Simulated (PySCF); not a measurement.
# Run report: C₇H₁₅P, NMR shielding calculation

The run: NMR shielding calculation of C₇H₁₅P. Method and program: GIAO KT2/pcSseg-1 NMR shielding, non-relativistic, gas phase (PySCF 2.14.0).

The geometry comes from this level: PBE0-D3(BJ)/def2-SVP. Figures and captions count atoms from 1; the log counts them from 0 in places.

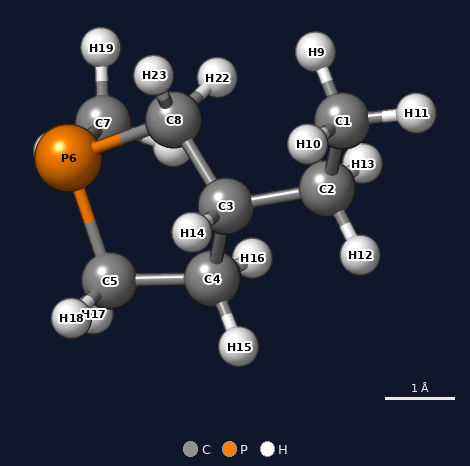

**Figure 1.** The input geometry (ball-and-stick view, seen at a tilt; atoms are numbered from 1 in the order of the input). Bond lengths as drawn: C–C 1.52 to 1.54 Å, C–H 1.10 to 1.11 Å and C–P 1.85 to 1.88 Å.

Input
```
{"job": {"kind": "nmr", "xc": "KT2", "basis": "pcSseg-1", "pop": false}, "charge": 0, "multiplicity": 1}
C      2.813148     0.973084     0.066969
C      1.785433     0.208577    -0.752222
C      0.681219    -0.442963     0.074290
C     -0.294363    -1.272066    -0.761432
C     -1.409751    -1.725437     0.172297
P     -1.803094    -0.278042     1.296671
C     -2.934799     0.678298     0.180932
C     -0.169110     0.555996     0.874345
H      2.356656     1.817591     0.605978
H      3.289079     0.320677     0.817205
H      3.611220     1.382284    -0.570930
H      2.293781    -0.575328    -1.340175
H      1.318338     0.885021    -1.491449
H      1.159144    -1.131457     0.798173
H      0.211392    -2.120664    -1.251894
H     -0.704838    -0.639973    -1.569545
H     -2.316449    -2.068324    -0.350052
H     -1.069037    -2.560525     0.806321
H     -3.054916     1.697390     0.579641
H     -3.928326     0.204515     0.178983
H     -2.569039     0.747239    -0.856052
H     -0.374525     1.454137     0.265943
H      0.337895     0.895337     1.789584
```

The first line tells a small driver script what to run in PySCF; the rest is the geometry in Å.

Launch command:
```bash
OMP_NUM_THREADS=1 python <driver script> task.json out
```

Output
```
coarse grid: 18528 points
cycle   1  E = -624.6377169274  dE =  4.412e-01  |g| = 6.375e-01  |ddm| = 4.210e+00
cycle   2  E = -624.4681697281  dE =  1.695e-01  |g| = 1.012e+00  |ddm| = 1.641e+00
cycle   3  E = -624.7534885639  dE = -2.853e-01  |g| = 1.093e-01  |ddm| = 1.135e+00
cycle   4  E = -624.7563078572  dE = -2.819e-03  |g| = 3.882e-02  |ddm| = 2.099e-01
cycle   5  E = -624.7566912606  dE = -3.834e-04  |g| = 1.020e-02  |ddm| = 4.990e-02
cycle   6  E = -624.7567165316  dE = -2.527e-05  |g| = 3.955e-03  |ddm| = 1.829e-02
cycle   7  E = -624.7567210275  dE = -4.496e-06  |g| = 6.976e-04  |ddm| = 5.929e-03
final grid: 170968 points
cycle   8  E = -624.7844729253  dE = -2.416e-04  |g| = 2.343e-02  |ddm| = 7.230e-02
cycle   9  E = -624.7842430957  dE =  2.298e-04  |g| = 3.640e-02  |ddm| = 5.898e-02
cycle  10  E = -624.7845922053  dE = -3.491e-04  |g| = 3.579e-03  |ddm| = 4.249e-02
cycle  11  E = -624.7845950797  dE = -2.874e-06  |g| = 1.397e-03  |ddm| = 5.933e-03
cycle  12  E = -624.7845956017  dE = -5.219e-07  |g| = 1.906e-04  |ddm| = 1.671e-03
cycle  13  E = -624.7845956110  dE = -9.317e-09  |g| = 6.901e-05  |ddm| = 3.559e-04
cycle  14  E = -624.7845956122  dE = -1.189e-09  |g| = 1.984e-05  |ddm| = 9.759e-05
cycle  15  E = -624.7845956123  dE = -1.046e-10  |g| = 3.676e-06  |ddm| = 2.668e-05
```

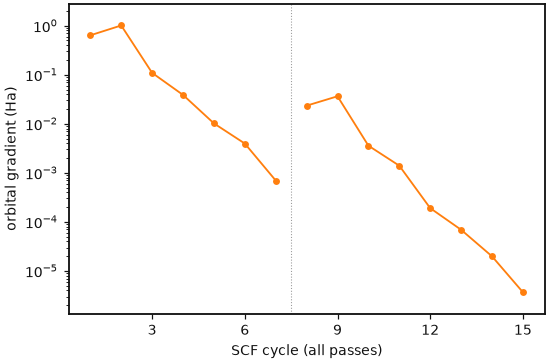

**Figure 2.** Convergence of the self-consistent field: orbital gradient against the SCF cycle. The dotted line marks the change from a coarse to the final integration grid. The first 7 cycles use a coarse grid, the final grid takes over at cycle 8, and the field converges after 15 cycles in all.

```
converged SCF energy = -624.7845956123

GIAO shielding tensors (ppm)
atom      isotropic    diamagn.    paramagn.     s11        s22        s33       span
  0 C      167.200     246.517     -79.317    155.648    162.046    183.907     28.259
  1 C      149.398     247.474     -98.076    133.265    146.897    168.033     34.768
  2 C      132.463     251.007    -118.544    104.048    130.227    163.115     59.067
  3 C      145.530     250.473    -104.943    113.548    148.171    174.873     61.325
  4 C      151.964     254.283    -102.319    134.427    155.548    165.918     31.491
  5 P      366.230     968.338    -602.108    285.129    377.479    436.081    150.952
  6 C      166.277     253.197     -86.920    147.021    165.715    186.097     39.076
  7 C      145.781     254.042    -108.262    119.760    150.357    167.224     47.464
  8 H       30.076      30.292      -0.217     25.235     30.265     34.726      9.491
  9 H       30.372      29.115       1.257     26.421     28.307     36.389      9.968
 10 H       29.992      26.556       3.436     25.410     27.058     37.507     12.097
 11 H       29.210      30.889      -1.678     23.233     29.381     35.017     11.784
 12 H       30.202      32.323      -2.121     25.955     30.507     34.144      8.189
 13 H       29.794      34.756      -4.962     26.631     28.290     34.460      7.828
 14 H       29.333      31.666      -2.333     23.991     28.201     35.808     11.817
 15 H       29.827      33.337      -3.510     25.997     29.356     34.128      8.131
 16 H       29.746      30.784      -1.039     25.506     27.181     36.551     11.045
 17 H       29.595      31.381      -1.785     24.590     27.249     36.947     12.357
 18 H       30.418      29.794       0.625     26.091     27.753     37.410     11.320
 19 H       30.414      28.637       1.777     25.759     26.978     38.504     12.746
 20 H       30.121      32.701      -2.580     25.025     30.447     34.891      9.867
 21 H       30.811      34.488      -3.677     25.847     31.534     35.052      9.205
 22 H       28.951      32.775      -3.824     23.429     29.195     34.230     10.801
```

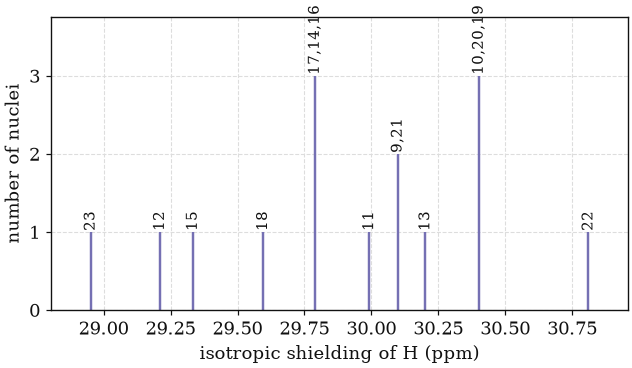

**Figure 3.** Isotropic shieldings of the hydrogen nuclei in this fixed geometry, labelled by atom number; shielding grows to the right, so chemical shift grows to the left. The least shielded is H23 (29.0 ppm), the most shielded H22 (30.8 ppm).

Key numbers

```csv
quantity,value
outcome,converged
total energy,−624.784596 hartree
HOMO,−5.28 eV
LUMO,0.23 eV
dipole moment,1.43 D
"isotropic shielding, C",132.5 to 167.2 ppm
"isotropic shielding, P",366.2 ppm
"isotropic shielding, H",29.0 to 30.8 ppm
hardware,"1 CPU thread, shared host"
wall time,61 s
peak memory,0.89 GiB
```

Hardware used: one thread of Arm Neoverse V1. The machine was shared with other jobs.
